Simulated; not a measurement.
# Si and Ge mixed: the bands of Si₇Ge

An alloy of Si and Ge with 12.5 % of Ge (Si₇Ge, 16 atoms in one periodic arrangement; its atoms are relaxed, its cell lies between those of the end members). It has the diamond structure. The map gives the weight that the alloy's states hold at each wave vector k of the small cell. For this picture levels are drawn 160 meV wide (full width at half height); bright means much weight. Taken from an LDA calculation by the program (a plane-wave cutoff of 420 eV and 4 × 4 × 4 k-points). Zero is the highest filled state on the path.

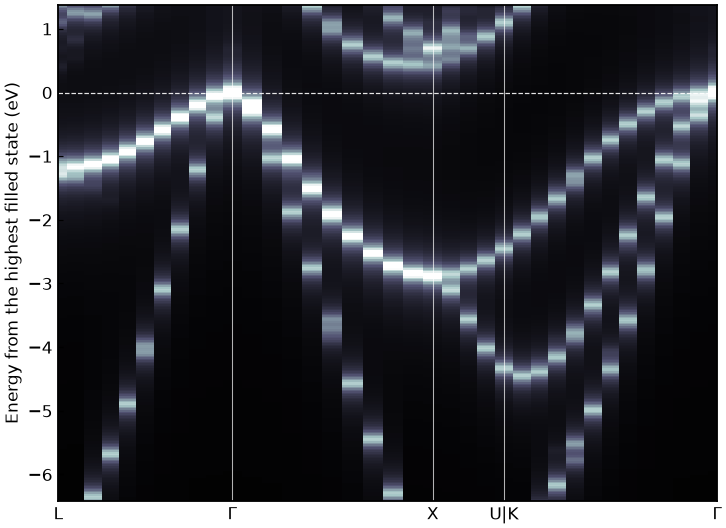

Listed are the band edges at the labelled points, among levels that hold over a fifth of a state. Levels within 0.08 eV are counted together, so the share can exceed one. Of the labelled points, X has the lowest empty level, at 0.41 eV.

```
point  highest filled level (eV)  small-cell states held  lowest empty level (eV)  small-cell states held 
    L                      −1.11                    0.99                     1.10                     0.29
    Γ                       0.00                    2.92                 over 1.4                        –
    X                      −2.86                    1.99                     0.41                     0.60
    U                      −2.45                    0.99                     1.10                     0.97
    K                      −2.45                    0.99                     1.10                     0.97
```

One arrangement and one direction of each kind are shown; averaging over many would merge split levels into broadened bands. The functional's gaps are too small as a rule. Spin–orbit coupling is left out.

Measured cost: 11 s on 4 threads of Intel Xeon at 2.60GHz (Ice Lake), shared host (SCF, states at listed k-points and DOS, LDA, Si7Ge, 16 atoms, k-mesh 4×4×4, cutoff 420 eV).
